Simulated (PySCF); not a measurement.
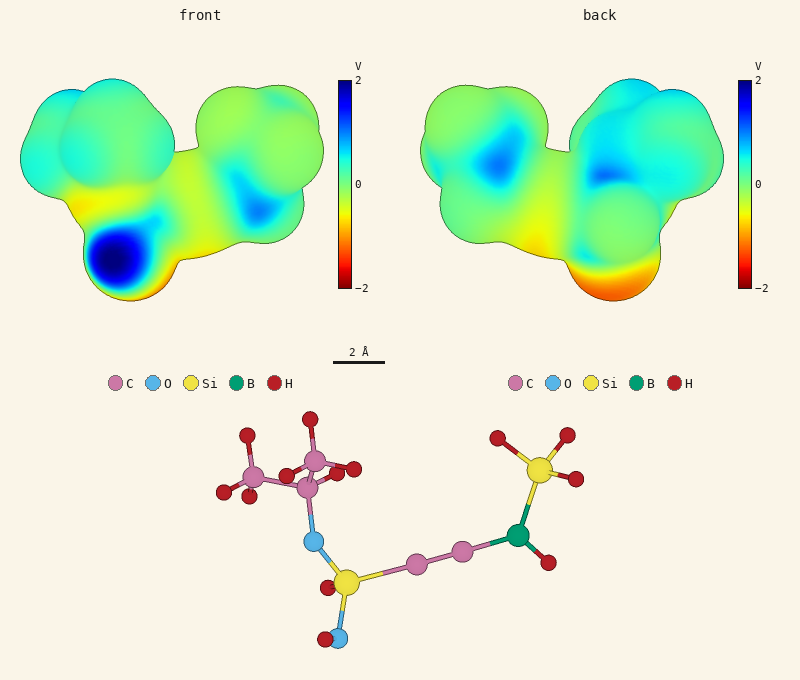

C$_{5}$H$_{13}$BO$_{2}$Si$_{2}$. The electrostatic potential painted on the density surface at 0.001 e/bohr³, seen from the front and from behind; the colour scale runs from red (negative) to blue (positive). The bare structure is drawn below in the same view.

Geometry: GFN2-xTB.

The calculation used PBE0/pcSseg-1, SCF density, gas phase, non-relativistic in PySCF.

The calculation's input:

```
{"job": {"kind": "nmr", "xc": "PBE0", "basis": "pcSseg-1"}, "charge": 0, "multiplicity": 1}
C     -3.017628     1.002479    -1.043334
C     -1.698736     0.738765    -0.322450
C     -1.481838     1.709088     0.834806
O     -1.709844    -0.567961     0.191350
Si    -0.960617    -1.897239    -0.361443
O     -1.388174    -3.071391     0.670770
C      0.882274    -1.641798    -0.366146
C      2.086222    -1.457107    -0.383432
B      3.554049    -1.206170    -0.377877
Si     4.269167     0.562007     0.093521
H     -3.137163     0.299109    -1.863825
H     -3.038037     2.015322    -1.435891
H     -3.845035     0.870340    -0.350326
H     -0.869689     0.842600    -1.036478
H     -2.279835     1.596655     1.564878
H     -1.472214     2.732260     0.470017
H     -0.532438     1.496003     1.319934
H     -1.392966    -2.316504    -1.691201
H     -1.750305    -2.838889     1.521719
H      4.267231    -2.094535    -0.664064
H      5.124002     1.121739    -0.969257
H      3.270013     1.608623     0.365179
H      5.116810     0.523591     1.298913
```

Launched as:

```sh
OMP_NUM_THREADS=1 python probes_run.py task.json out
```

Q: Which sites attract a positive test charge, and which a negative one?

A: A positive charge is drawn to the negative regions and a negative charge to the positive ones. The most negative region (about −1.2 V) lies over O6, the most positive (about +1.9 V) over H19. O6 is a likely acceptor of a hydrogen bond.

Q: How polar is the molecule by this calculation?

A: Its dipole moment is 1.84 D.

Time and hardware: the PBE0/pcSseg-1 NMR shielding run behind this (23 atoms in its input) needed 2.6 min of wall time on one thread of Arm Neoverse N1, with a peak memory of 1.2 GiB. The host was shared, so the time is rough.
